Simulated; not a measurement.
AlPH₆O₃: molecular dynamics (part 1 of 3)

- system: AlPH₆O₃
- method: RHF/def2-SVP

It belongs to a series of runs on one base structure; here: dynamics from the highest image of the converged band. Figures and captions count atoms from 1; the log counts them from 0 in places.

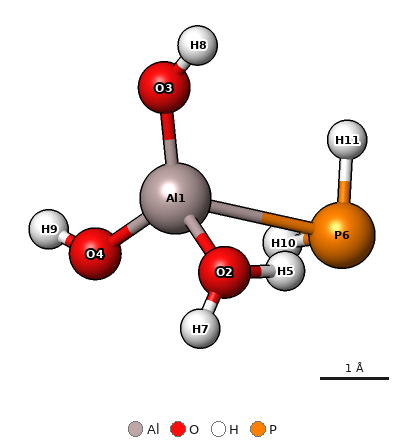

The structure as given in the input (ball-and-stick view, seen at a tilt; atoms are numbered from 1 in the order of the input). Sticks mark near contacts.

Input file
```yaml
crystal:
  periodic: [false, false, false]
  atoms:
    - { symbol: Al, position_ang: [0.026341, -0.619493, 0.123366] }
    - { symbol: O, position_ang: [1.332538, -0.223069, -1.060788] }
    - { symbol: O, position_ang: [0.449145, -0.980818, 1.71051] }
    - { symbol: O, position_ang: [-1.233476, -1.444316, -0.640699] }
    - { symbol: H, position_ang: [0.77876, 0.876605, -0.924892] }
    - { symbol: P, position_ang: [-0.287514, 2.061869, -0.23093] }
    - { symbol: H, position_ang: [1.425561, -0.597347, -1.927917] }
    - { symbol: H, position_ang: [1.126451, -0.694165, 2.294213] }
    - { symbol: H, position_ang: [-1.910858, -1.968639, -0.251868] }
    - { symbol: H, position_ang: [-1.604229, 1.552821, -0.259159] }
    - { symbol: H, position_ang: [-0.10272, 2.036553, 1.168164] }
basis:
  gaussian: { orbitals: def2-SVP }
hamiltonian:
  xc: hf
md:
  timestep: 0.5
  n_steps: 200
  ensemble: nve
  temperature: 300.0
  initial_velocities: maxwell_boltzmann
  seed: 10381
```

Run on 2 threads of Arm Neoverse V1, 24 GiB of memory available, shared host.

Command:
```bash
dft run input.yaml --threads 2 --pin off --max-ram 3072MiB --backend cpu --events-out ev --progress --plain --runs-dir out
```

Output
```
Engine: dft, aarch64-unknown-linux-gnu
Functional definition: HF
  exchange = exact_x
  correlation = 0
1086 factors; integrals over basis functions are off by at most 2.8e-4 eV
mean field evaluation 1: about -22048.2331 eV, gradient 5.5e1 eV
mean field evaluation 2: about -22048.2377 eV, gradient 5.5e1 eV
mean field evaluation 4: about -22054.1517 eV, gradient 3.0e0 eV
mean field evaluation 8: about -22054.1968 eV, gradient 2.4e-2 eV
mean field -22054.19635055 eV, -810.4767670117 hartree, gradient 1.7e-5 eV, S^2 0.000000; 0 other end points of the search recorded, 0 dependent functions left out
the calculation of the forces begins
reference -22054.19635055 eV, -810.4767670117 hartree; 29, 29 occupied and 79, 79 virtual orbitals, 1086 factors
md step     0: t =     0.00 fs  T =   300.0 K  F+E_penalty+E_count = -22054.19635055 eV  E_kin = 0.349002 eV  conserved = -22053.84734856 eV  (27 SCF iters)
these checks for a lower state are left out or cut short: starts, cluster_reference, orbital_swaps, neighbouring_geometries, increment
1086 factors; integrals over basis functions are off by at most 2.9e-4 eV
mean field evaluation 16: about -22054.1921 eV, gradient 2.0e-5 eV
mean field -22054.19207865 eV, -810.4766100220 hartree, gradient 2.0e-5 eV, S^2 0.000000; 0 other end points of the search recorded, 0 dependent functions left out
the calculation of the forces begins
reference -22054.19207865 eV, -810.4766100220 hartree; 29, 29 occupied and 79, 79 virtual orbitals, 1086 factors
md step     1: t =     0.50 fs  T =   296.4 K  F+E_penalty+E_count = -22054.19207865 eV  E_kin = 0.344798 eV  conserved = -22053.84728068 eV  (24 SCF iters)
[... from here on the SCF iterations and repeated set-up lines of each step are left out, up to the last step ...]
md step     2: t =     1.00 fs  T =   286.7 K  F+E_penalty+E_count = -22054.18060030 eV  E_kin = 0.333525 eV  conserved = -22053.84707567 eV  (24 SCF iters)
md step     3: t =     1.50 fs  T =   273.6 K  F+E_penalty+E_count = -22054.16514407 eV  E_kin = 0.318316 eV  conserved = -22053.84682792 eV  (24 SCF iters)
md step     4: t =     2.00 fs  T =   260.4 K  F+E_penalty+E_count = -22054.14959878 eV  E_kin = 0.302956 eV  conserved = -22053.84664318 eV  (24 SCF iters)
md step     5: t =     2.50 fs  T =   249.5 K  F+E_penalty+E_count = -22054.13688547 eV  E_kin = 0.290306 eV  conserved = -22053.84657980 eV  (24 SCF iters)
md step     6: t =     3.00 fs  T =   241.9 K  F+E_penalty+E_count = -22054.12804947 eV  E_kin = 0.281427 eV  conserved = -22053.84662271 eV  (24 SCF iters)
md step     7: t =     3.50 fs  T =   237.0 K  F+E_penalty+E_count = -22054.12247001 eV  E_kin = 0.275763 eV  conserved = -22053.84670660 eV  (24 SCF iters)
md step     8: t =     4.00 fs  T =   233.9 K  F+E_penalty+E_count = -22054.11884541 eV  E_kin = 0.272080 eV  conserved = -22053.84676552 eV  (24 SCF iters)
md step     9: t =     4.50 fs  T =   231.6 K  F+E_penalty+E_count = -22054.11621226 eV  E_kin = 0.269441 eV  conserved = -22053.84677123 eV  (24 SCF iters)
md step    10: t =     5.00 fs  T =   230.1 K  F+E_penalty+E_count = -22054.11439923 eV  E_kin = 0.267657 eV  conserved = -22053.84674233 eV  (24 SCF iters)
md step    11: t =     5.50 fs  T =   229.5 K  F+E_penalty+E_count = -22054.11375422 eV  E_kin = 0.267026 eV  conserved = -22053.84672824 eV  (24 SCF iters)
md step    12: t =     6.00 fs  T =   230.1 K  F+E_penalty+E_count = -22054.11440280 eV  E_kin = 0.267628 eV  conserved = -22053.84677451 eV  (24 SCF iters)
md step    13: t =     6.50 fs  T =   230.9 K  F+E_penalty+E_count = -22054.11556025 eV  E_kin = 0.268670 eV  conserved = -22053.84689016 eV  (24 SCF iters)
md step    14: t =     7.00 fs  T =   230.7 K  F+E_penalty+E_count = -22054.11540858 eV  E_kin = 0.268375 eV  conserved = -22053.84703339 eV  (24 SCF iters)
md step    15: t =     7.50 fs  T =   227.5 K  F+E_penalty+E_count = -22054.11175185 eV  E_kin = 0.264624 eV  conserved = -22053.84712800 eV  (24 SCF iters)
md step    16: t =     8.00 fs  T =   220.1 K  F+E_penalty+E_count = -22054.10318785 eV  E_kin = 0.256083 eV  conserved = -22053.84710446 eV  (24 SCF iters)
md step    17: t =     8.50 fs  T =   209.1 K  F+E_penalty+E_count = -22054.09016249 eV  E_kin = 0.243219 eV  conserved = -22053.84694333 eV  (24 SCF iters)
md step    18: t =     9.00 fs  T =   196.5 K  F+E_penalty+E_count = -22054.07524085 eV  E_kin = 0.228544 eV  conserved = -22053.84669669 eV  (24 SCF iters)
md step    19: t =     9.50 fs  T =   185.5 K  F+E_penalty+E_count = -22054.06227850 eV  E_kin = 0.215808 eV  conserved = -22053.84647066 eV  (24 SCF iters)
md step    20: t =    10.00 fs  T =   179.1 K  F+E_penalty+E_count = -22054.05477918 eV  E_kin = 0.208408 eV  conserved = -22053.84637130 eV  (24 SCF iters)
md step    21: t =    10.50 fs  T =   178.6 K  F+E_penalty+E_count = -22054.05427183 eV  E_kin = 0.207828 eV  conserved = -22053.84644334 eV  (24 SCF iters)
md step    22: t =    11.00 fs  T =   183.1 K  F+E_penalty+E_count = -22054.05963144 eV  E_kin = 0.212987 eV  conserved = -22053.84664427 eV  (28 SCF iters)
md step    23: t =    11.50 fs  T =   189.8 K  F+E_penalty+E_count = -22054.06772785 eV  E_kin = 0.220855 eV  conserved = -22053.84687316 eV  (24 SCF iters)
md step    24: t =    12.00 fs  T =   195.9 K  F+E_penalty+E_count = -22054.07496910 eV  E_kin = 0.227937 eV  conserved = -22053.84703167 eV  (24 SCF iters)
md step    25: t =    12.50 fs  T =   199.2 K  F+E_penalty+E_count = -22054.07882155 eV  E_kin = 0.231748 eV  conserved = -22053.84707386 eV  (24 SCF iters)
md step    26: t =    13.00 fs  T =   199.0 K  F+E_penalty+E_count = -22054.07853653 eV  E_kin = 0.231517 eV  conserved = -22053.84701906 eV  (24 SCF iters)
md step    27: t =    13.50 fs  T =   195.9 K  F+E_penalty+E_count = -22054.07487307 eV  E_kin = 0.227945 eV  conserved = -22053.84692802 eV  (24 SCF iters)
md step    28: t =    14.00 fs  T =   191.1 K  F+E_penalty+E_count = -22054.06917869 eV  E_kin = 0.222318 eV  conserved = -22053.84686020 eV  (24 SCF iters)
md step    29: t =    14.50 fs  T =   185.4 K  F+E_penalty+E_count = -22054.06247959 eV  E_kin = 0.215640 eV  conserved = -22053.84683911 eV  (24 SCF iters)
md step    30: t =    15.00 fs  T =   179.0 K  F+E_penalty+E_count = -22054.05511452 eV  E_kin = 0.208270 eV  conserved = -22053.84684482 eV  (24 SCF iters)
md step    31: t =    15.50 fs  T =   172.1 K  F+E_penalty+E_count = -22054.04703373 eV  E_kin = 0.200200 eV  conserved = -22053.84683416 eV  (24 SCF iters)
md step    32: t =    16.00 fs  T =   164.8 K  F+E_penalty+E_count = -22054.03845777 eV  E_kin = 0.191685 eV  conserved = -22053.84677265 eV  (24 SCF iters)
md step    33: t =    16.50 fs  T =   157.9 K  F+E_penalty+E_count = -22054.03039936 eV  E_kin = 0.183739 eV  conserved = -22053.84666046 eV  (24 SCF iters)
md step    34: t =    17.00 fs  T =   153.1 K  F+E_penalty+E_count = -22054.02464218 eV  E_kin = 0.178102 eV  conserved = -22053.84654054 eV  (24 SCF iters)
md step    35: t =    17.50 fs  T =   151.8 K  F+E_penalty+E_count = -22054.02305826 eV  E_kin = 0.176577 eV  conserved = -22053.84648170 eV  (24 SCF iters)
md step    36: t =    18.00 fs  T =   154.7 K  F+E_penalty+E_count = -22054.02654274 eV  E_kin = 0.180004 eV  conserved = -22053.84653853 eV  (24 SCF iters)
md step    37: t =    18.50 fs  T =   161.2 K  F+E_penalty+E_count = -22054.03418935 eV  E_kin = 0.187480 eV  conserved = -22053.84670921 eV  (24 SCF iters)
md step    38: t =    19.00 fs  T =   168.8 K  F+E_penalty+E_count = -22054.04333738 eV  E_kin = 0.196412 eV  conserved = -22053.84692539 eV  (24 SCF iters)
md step    39: t =    19.50 fs  T =   175.0 K  F+E_penalty+E_count = -22054.05063007 eV  E_kin = 0.203542 eV  conserved = -22053.84708823 eV  (24 SCF iters)
md step    40: t =    20.00 fs  T =   177.4 K  F+E_penalty+E_count = -22054.05353534 eV  E_kin = 0.206409 eV  conserved = -22053.84712612 eV  (24 SCF iters)
md step    41: t =    20.50 fs  T =   175.7 K  F+E_penalty+E_count = -22054.05145313 eV  E_kin = 0.204421 eV  conserved = -22053.84703248 eV  (24 SCF iters)
md step    42: t =    21.00 fs  T =   171.0 K  F+E_penalty+E_count = -22054.04582842 eV  E_kin = 0.198967 eV  conserved = -22053.84686148 eV  (24 SCF iters)
md step    43: t =    21.50 fs  T =   165.6 K  F+E_penalty+E_count = -22054.03932989 eV  E_kin = 0.192640 eV  conserved = -22053.84668947 eV  (24 SCF iters)
md step    44: t =    22.00 fs  T =   161.7 K  F+E_penalty+E_count = -22054.03467256 eV  E_kin = 0.188102 eV  conserved = -22053.84657099 eV  (24 SCF iters)
md step    45: t =    22.50 fs  T =   160.9 K  F+E_penalty+E_count = -22054.03375066 eV  E_kin = 0.187231 eV  conserved = -22053.84651924 eV  (24 SCF iters)
md step    46: t =    23.00 fs  T =   164.1 K  F+E_penalty+E_count = -22054.03741925 eV  E_kin = 0.190908 eV  conserved = -22053.84651152 eV  (28 SCF iters)
md step    47: t =    23.50 fs  T =   171.3 K  F+E_penalty+E_count = -22054.04584326 eV  E_kin = 0.199332 eV  conserved = -22053.84651126 eV  (24 SCF iters)
md step    48: t =    24.00 fs  T =   182.7 K  F+E_penalty+E_count = -22054.05907691 eV  E_kin = 0.212586 eV  conserved = -22053.84649065 eV  (24 SCF iters)
md step    49: t =    24.50 fs  T =   198.6 K  F+E_penalty+E_count = -22054.07751762 eV  E_kin = 0.231073 eV  conserved = -22053.84644478 eV  (24 SCF iters)
md step    50: t =    25.00 fs  T =   219.7 K  F+E_penalty+E_count = -22054.10198043 eV  E_kin = 0.255578 eV  conserved = -22053.84640207 eV  (24 SCF iters)
md step    51: t =    25.50 fs  T =   246.6 K  F+E_penalty+E_count = -22054.13326246 eV  E_kin = 0.286845 eV  conserved = -22053.84641753 eV  (24 SCF iters)
md step    52: t =    26.00 fs  T =   279.2 K  F+E_penalty+E_count = -22054.17131969 eV  E_kin = 0.324773 eV  conserved = -22053.84654657 eV  (23 SCF iters)
md step    53: t =    26.50 fs  T =   316.0 K  F+E_penalty+E_count = -22054.21447479 eV  E_kin = 0.367663 eV  conserved = -22053.84681179 eV  (23 SCF iters)
md step    54: t =    27.00 fs  T =   354.1 K  F+E_penalty+E_count = -22054.25914936 eV  E_kin = 0.411956 eV  conserved = -22053.84719342 eV  (23 SCF iters)
md step    55: t =    27.50 fs  T =   389.1 K  F+E_penalty+E_count = -22054.30025313 eV  E_kin = 0.452603 eV  conserved = -22053.84764970 eV  (23 SCF iters)
md step    56: t =    28.00 fs  T =   415.8 K  F+E_penalty+E_count = -22054.33190842 eV  E_kin = 0.483768 eV  conserved = -22053.84813997 eV  (24 SCF iters)
md step    57: t =    28.50 fs  T =   429.5 K  F+E_penalty+E_count = -22054.34819767 eV  E_kin = 0.499600 eV  conserved = -22053.84859770 eV  (22 SCF iters)
md step    58: t =    29.00 fs  T =   425.8 K  F+E_penalty+E_count = -22054.34426133 eV  E_kin = 0.495388 eV  conserved = -22053.84887297 eV  (22 SCF iters)
md step    59: t =    29.50 fs  T =   403.8 K  F+E_penalty+E_count = -22054.31852779 eV  E_kin = 0.469810 eV  conserved = -22053.84871811 eV  (23 SCF iters)
md step    60: t =    30.00 fs  T =   368.1 K  F+E_penalty+E_count = -22054.27614832 eV  E_kin = 0.428225 eV  conserved = -22053.84792371 eV  (23 SCF iters)
md step    61: t =    30.50 fs  T =   330.9 K  F+E_penalty+E_count = -22054.23156990 eV  E_kin = 0.384975 eV  conserved = -22053.84659536 eV  (23 SCF iters)
md step    62: t =    31.00 fs  T =   310.4 K  F+E_penalty+E_count = -22054.20637015 eV  E_kin = 0.361051 eV  conserved = -22053.84531902 eV  (24 SCF iters)
md step    63: t =    31.50 fs  T =   322.7 K  F+E_penalty+E_count = -22054.22034019 eV  E_kin = 0.375459 eV  conserved = -22053.84488169 eV  (24 SCF iters)
md step    64: t =    32.00 fs  T =   373.5 K  F+E_penalty+E_count = -22054.28008810 eV  E_kin = 0.434454 eV  conserved = -22053.84563406 eV  (23 SCF iters)
md step    65: t =    32.50 fs  T =   452.9 K  F+E_penalty+E_count = -22054.37407326 eV  E_kin = 0.526915 eV  conserved = -22053.84715851 eV  (23 SCF iters)
md step    66: t =    33.00 fs  T =   541.5 K  F+E_penalty+E_count = -22054.47861821 eV  E_kin = 0.629972 eV  conserved = -22053.84864574 eV  (23 SCF iters)
md step    67: t =    33.50 fs  T =   619.1 K  F+E_penalty+E_count = -22054.56974471 eV  E_kin = 0.720223 eV  conserved = -22053.84952205 eV  (22 SCF iters)
md step    68: t =    34.00 fs  T =   672.5 K  F+E_penalty+E_count = -22054.63203034 eV  E_kin = 0.782343 eV  conserved = -22053.84968730 eV  (22 SCF iters)
md step    69: t =    34.50 fs  T =   697.5 K  F+E_penalty+E_count = -22054.66075191 eV  E_kin = 0.811419 eV  conserved = -22053.84933277 eV  (22 SCF iters)
md step    70: t =    35.00 fs  T =   697.0 K  F+E_penalty+E_count = -22054.65953850 eV  E_kin = 0.810846 eV  conserved = -22053.84869209 eV  (22 SCF iters)
md step    71: t =    35.50 fs  T =   678.3 K  F+E_penalty+E_count = -22054.63703083 eV  E_kin = 0.789091 eV  conserved = -22053.84794003 eV  (27 SCF iters)
md step    72: t =    36.00 fs  T =   650.7 K  F+E_penalty+E_count = -22054.60414944 eV  E_kin = 0.756941 eV  conserved = -22053.84720824 eV  (22 SCF iters)
md step    73: t =    36.50 fs  T =   623.5 K  F+E_penalty+E_count = -22054.57192531 eV  E_kin = 0.725319 eV  conserved = -22053.84660589 eV  (23 SCF iters)
md step    74: t =    37.00 fs  T =   604.7 K  F+E_penalty+E_count = -22054.54964740 eV  E_kin = 0.703434 eV  conserved = -22053.84621350 eV  (24 SCF iters)
md step    75: t =    37.50 fs  T =   599.5 K  F+E_penalty+E_count = -22054.54349794 eV  E_kin = 0.697442 eV  conserved = -22053.84605631 eV  (24 SCF iters)
md step    76: t =    38.00 fs  T =   610.3 K  F+E_penalty+E_count = -22054.55605155 eV  E_kin = 0.709950 eV  conserved = -22053.84610197 eV  (24 SCF iters)
md step    77: t =    38.50 fs  T =   636.5 K  F+E_penalty+E_count = -22054.58670116 eV  E_kin = 0.740417 eV  conserved = -22053.84628439 eV  (24 SCF iters)
md step    78: t =    39.00 fs  T =   675.7 K  F+E_penalty+E_count = -22054.63265753 eV  E_kin = 0.786118 eV  conserved = -22053.84653946 eV  (23 SCF iters)
md step    79: t =    39.50 fs  T =   724.8 K  F+E_penalty+E_count = -22054.68997224 eV  E_kin = 0.843140 eV  conserved = -22053.84683269 eV  (22 SCF iters)
md step    80: t =    40.00 fs  T =   779.6 K  F+E_penalty+E_count = -22054.75413163 eV  E_kin = 0.906960 eV  conserved = -22053.84717161 eV  (22 SCF iters)
md step    81: t =    40.50 fs  T =   835.9 K  F+E_penalty+E_count = -22054.82000919 eV  E_kin = 0.972411 eV  conserved = -22053.84759827 eV  (23 SCF iters)
md step    82: t =    41.00 fs  T =   888.1 K  F+E_penalty+E_count = -22054.88129547 eV  E_kin = 1.033141 eV  conserved = -22053.84815442 eV  (22 SCF iters)
md step    83: t =    41.50 fs  T =   929.4 K  F+E_penalty+E_count = -22054.92999494 eV  E_kin = 1.081190 eV  conserved = -22053.84880515 eV  (22 SCF iters)
md step    84: t =    42.00 fs  T =   952.2 K  F+E_penalty+E_count = -22054.95711138 eV  E_kin = 1.107750 eV  conserved = -22053.84936180 eV  (22 SCF iters)
md step    85: t =    42.50 fs  T =   950.8 K  F+E_penalty+E_count = -22054.95560663 eV  E_kin = 1.106126 eV  conserved = -22053.84948090 eV  (22 SCF iters)
md step    86: t =    43.00 fs  T =   925.5 K  F+E_penalty+E_count = -22054.92547123 eV  E_kin = 1.076643 eV  conserved = -22053.84882773 eV  (22 SCF iters)
md step    87: t =    43.50 fs  T =   886.2 K  F+E_penalty+E_count = -22054.87833981 eV  E_kin = 1.030953 eV  conserved = -22053.84738643 eV  (22 SCF iters)
md step    88: t =    44.00 fs  T =   852.2 K  F+E_penalty+E_count = -22054.83714583 eV  E_kin = 0.991444 eV  conserved = -22053.84570165 eV  (22 SCF iters)
md step    89: t =    44.50 fs  T =   845.0 K  F+E_penalty+E_count = -22054.82766892 eV  E_kin = 0.982966 eV  conserved = -22053.84470269 eV  (22 SCF iters)
md step    90: t =    45.00 fs  T =   876.7 K  F+E_penalty+E_count = -22054.86489913 eV  E_kin = 1.019846 eV  conserved = -22053.84505308 eV  (22 SCF iters)
md step    91: t =    45.50 fs  T =   942.9 K  F+E_penalty+E_count = -22054.94351612 eV  E_kin = 1.096930 eV  conserved = -22053.84658624 eV  (22 SCF iters)
md step    92: t =    46.00 fs  T =  1024.5 K  F+E_penalty+E_count = -22055.04027741 eV  E_kin = 1.191825 eV  conserved = -22053.84845236 eV  (22 SCF iters)
md step    93: t =    46.50 fs  T =  1097.3 K  F+E_penalty+E_count = -22055.12632017 eV  E_kin = 1.276529 eV  conserved = -22053.84979156 eV  (23 SCF iters)
md step    94: t =    47.00 fs  T =  1143.1 K  F+E_penalty+E_count = -22055.18001831 eV  E_kin = 1.329798 eV  conserved = -22053.85021988 eV  (22 SCF iters)
md step    95: t =    47.50 fs  T =  1154.8 K  F+E_penalty+E_count = -22055.19323616 eV  E_kin = 1.343406 eV  conserved = -22053.84983014 eV  (26 SCF iters)
md step    96: t =    48.00 fs  T =  1136.0 K  F+E_penalty+E_count = -22055.17049264 eV  E_kin = 1.321544 eV  conserved = -22053.84894857 eV  (22 SCF iters)
md step    97: t =    48.50 fs  T =  1097.2 K  F+E_penalty+E_count = -22055.12430244 eV  E_kin = 1.276373 eV  conserved = -22053.84792955 eV  (22 SCF iters)
md step    98: t =    49.00 fs  T =  1051.0 K  F+E_penalty+E_count = -22055.06977642 eV  E_kin = 1.222722 eV  conserved = -22053.84705417 eV  (22 SCF iters)
md step    99: t =    49.50 fs  T =  1008.9 K  F+E_penalty+E_count = -22055.02020425 eV  E_kin = 1.173725 eV  conserved = -22053.84647913 eV  (23 SCF iters)
md step   100: t =    50.00 fs  T =   978.5 K  F+E_penalty+E_count = -22054.98449754 eV  E_kin = 1.138274 eV  conserved = -22053.84622304 eV  (23 SCF iters)
md step   101: t =    50.50 fs  T =   963.2 K  F+E_penalty+E_count = -22054.96677624 eV  E_kin = 1.120581 eV  conserved = -22053.84619553 eV  (23 SCF iters)
md step   102: t =    51.00 fs  T =   963.9 K  F+E_penalty+E_count = -22054.96762345 eV  E_kin = 1.121347 eV  conserved = -22053.84627668 eV  (23 SCF iters)
md step   103: t =    51.50 fs  T =   979.5 K  F+E_penalty+E_count = -22054.98583584 eV  E_kin = 1.139443 eV  conserved = -22053.84639240 eV  (24 SCF iters)
md step   104: t =    52.00 fs  T =  1008.3 K  F+E_penalty+E_count = -22055.01953729 eV  E_kin = 1.172997 eV  conserved = -22053.84653988 eV  (24 SCF iters)
md step   105: t =    52.50 fs  T =  1048.3 K  F+E_penalty+E_count = -22055.06625450 eV  E_kin = 1.219493 eV  conserved = -22053.84676125 eV  (24 SCF iters)
md step   106: t =    53.00 fs  T =  1096.2 K  F+E_penalty+E_count = -22055.12232910 eV  E_kin = 1.275229 eV  conserved = -22053.84710037 eV  (23 SCF iters)
md step   107: t =    53.50 fs  T =  1147.3 K  F+E_penalty+E_count = -22055.18230615 eV  E_kin = 1.334729 eV  conserved = -22053.84757686 eV  (22 SCF iters)
```

Timing: the run behind this (11 atoms in its input) took 4.1 min of wall time on 2 threads of Arm Neoverse V1. The machine was shared, and the program was a development build.
